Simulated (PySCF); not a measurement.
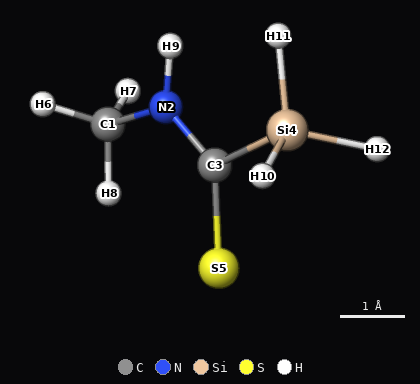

Fig. 1: The structure (ball-and-stick view, seen at a tilt; atoms are numbered from 1 in the order of the input). Bond lengths as drawn: C–H 1.10 Å, C–N 1.34 to 1.44 Å, C–S 1.66 Å, C–Si 1.90 Å, H–N 1.01 Å and H–Si 1.49 to 1.50 Å.

## NMR shielding calculation of C$_{2}$H$_{7}$NSSi

C$_{2}$H$_{7}$NSSi, SMILES CNC([SiH3])=S, computed with GIAO B3LYP/pcSseg-1 NMR shielding, non-relativistic, gas phase (PySCF 2.14.0).

The run did not end well. The geometry comes from this level: PBE0-D3(BJ)/def2-SVP.

## Log
```
final grid: 94688 points
cycle   1  E = -822.8048699844  dE =  3.895e-01  |g| = 3.698e-01  |ddm| = 3.113e+00
cycle   2  E = -822.6518769379  dE =  1.530e-01  |g| = 8.059e-01  |ddm| = 1.723e+00
cycle   3  E = -822.8499883712  dE = -1.981e-01  |g| = 1.368e-01  |ddm| = 1.185e+00
cycle   4  E = -822.8541691878  dE = -4.181e-03  |g| = 4.224e-02  |ddm| = 1.655e-01
cycle   5  E = -822.8546265994  dE = -4.574e-04  |g| = 5.325e-03  |ddm| = 4.895e-02
SCF not converged, last energy = -822.8546265994
```

This output came from the following input.

## Input file
```
{"job": {"kind": "nmr", "xc": "B3LYP", "basis": "pcSseg-1", "scf": {"max_cycle": 5}, "pop": false}, "charge": 0, "multiplicity": 1}
C     -2.018599    -0.335249     0.162846
N     -0.721071     0.249656    -0.063167
C      0.433310    -0.429710    -0.125778
Si     2.047441     0.519587    -0.431883
S      0.612290    -2.066444     0.043722
H     -2.500662     0.112179     1.046133
H     -2.674903    -0.192466    -0.710739
H     -1.876019    -1.411660     0.331803
H     -0.677606     1.254606    -0.190910
H      2.958296     0.313942     0.727058
H      1.760233     1.990215    -0.571180
H      2.668503     0.028434    -1.692097
```

The first line tells a small driver script what to run in PySCF; the rest is the geometry in Å.

Command:
```bash
OMP_NUM_THREADS=1 python <driver script> task.json out
```

## What the run reported

```tsv
quantity	value
outcome	not converged
total energy	−822.854627 hartree
HOMO	−5.82 eV
LUMO	−1.43 eV
dipole moment	4.14 D
hardware	1 CPU thread, shared host
wall time	5.3 s
peak memory	0.58 GiB
```

## What went wrong

Some settings of this run were drawn to be unusual or wrong. The run did not converge. At least one of its steps failed, so the values that rest on that step are not results.

Hardware used: one thread of Arm Neoverse N1. The machine was shared with other jobs.
